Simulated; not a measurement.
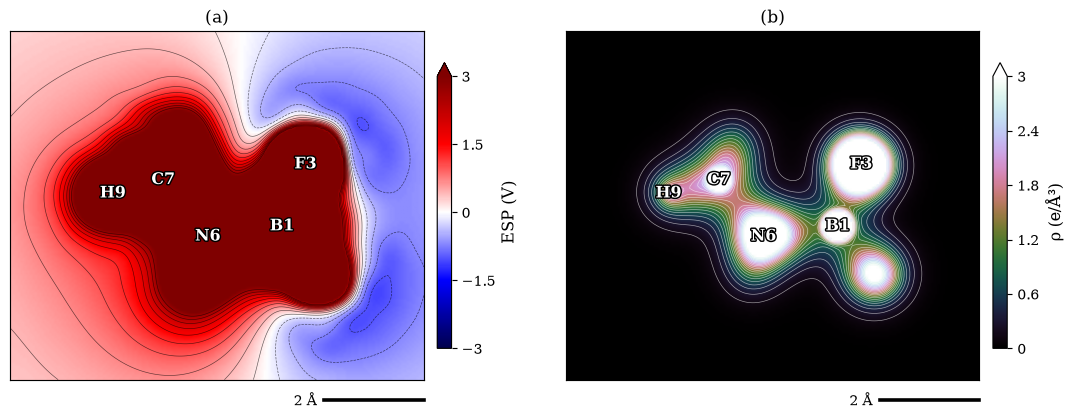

CH$_{4}$BF$_{2}$N···HF. (a) molecular electrostatic potential; (b) total electron density on the plane of atoms F3, B1 and N6.

A transition-state structure; geometry: PBE0-D4/def2-TZVP.

Theory: RKS PBE0-D4/def2-TZVPP.

```
atom    x (Å)    y (Å)    z (Å)
   B  -1.1113   0.3839   0.4475
   F  -1.1773  -1.2899   1.2188
   F  -1.8313   0.2601  -0.6613
   F  -1.5382   1.1930   1.4121
   H  -0.1603  -0.9763   0.9666
   N   0.3703   0.1292   0.3658
   C   1.0128  -0.0578  -0.9314
   H   0.9099   0.7099   0.9937
   H   2.0057  -0.4895  -0.8003
   H   1.1044   0.8819  -1.4816
   H   0.4153  -0.7443  -1.5299
```

Describe what can be read from this map.

Atoms in the plane: B, F, N, C and H. B–F (1.33 Å): ρ at the midpoint is about 2.2 e/Å³. C–N (1.46 Å): the density is about 1.9 e/Å³ at the midpoint. B–N (1.51 Å): the density is about 1.6 e/Å³ at the midpoint. C–H (1.09 Å): the density is about 2 e/Å³ at the midpoint. Outside the dense part of the complex the potential is most negative (−1.1 V) near F4, which lies off the plane.

Run time: the PBE0-D4/def2-TZVPP run behind this (11 atoms in its input) took 1.5 s of wall time on 8 threads of Arm Neoverse V2. The command was `dft run in.yaml --threads 8 --pin off --events-out ev --progress --plain --max-ram 19148MiB`. The host was shared, so the time is rough. The program was a development build.
